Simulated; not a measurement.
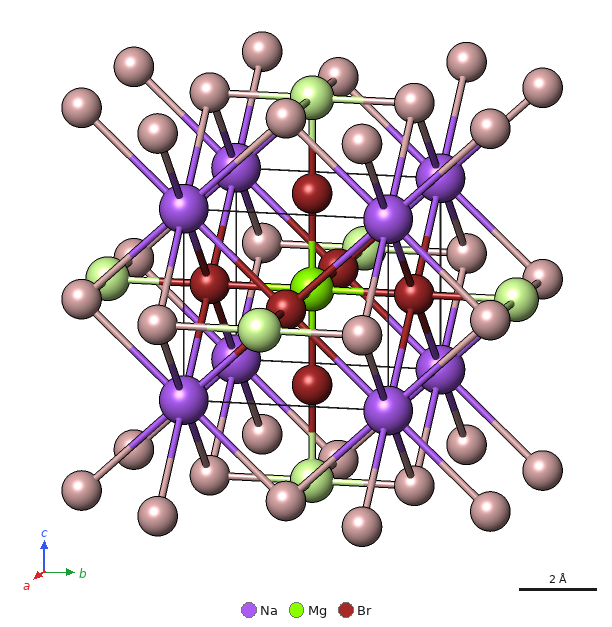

A ball-and-stick rendering, viewed slightly off an axis. The parallelepiped is the conventional unit cell. Bonded atoms from the next cells complete the picture, in fainter colours.

NaMgBr3, space group P4/mmm (No. 123), a = 5.532 Å, b = 5.532 Å, c = 5.122 Å, α = 90.00°, β = 90.00°, γ = 90.00°. It derives from a structure type filled with these elements by a generator (whether the compound takes this form wasn't checked). The cell was then strained or its atoms displaced on purpose. A calculation with the program used it as input.

This one geometry was computed with an electronic-structure code (DFT, plane waves, PAW) at three levels of theory: PBE, r2SCAN and HSE06. It was relaxed with r2SCAN and then strained.

How does the band gap change with the level of theory?

Answer. PBE: a gap of 2.59 eV, indirect; r2SCAN: a gap of 3.42 eV, indirect; HSE06: a gap of 3.77 eV, indirect.

Collect the results in a table.

Answer.
| level | cutoff (eV) | k-mesh of the run's cell | gap (eV) | pressure (GPa) |
| --- | --- | --- | --- | --- |
| PBE | 420 | 6×6×6 | 2.59 | -0.8 |
| r2SCAN | 500 | 6×6×6 | 3.42 | -1.5 |
| HSE06 | 420 | 4×4×4 | 3.77 | -1.3 |

Gaps are taken on the k-mesh, the band path or extra points of each run.

Wall times with 5 atoms in the input: PBE single point, 2.5 s; r2SCAN single point, 5.8 s; HSE06 single point, 38 s. They ran on 4 threads of Arm Neoverse V2. Launch command: `dft run input.yaml --threads 4 --pin off --max-ram 4608MiB --backend cpu --events-out ev --progress --plain --runs-dir out`. Each time covers all that its run computed. The hosts were shared, and the program was a development build.
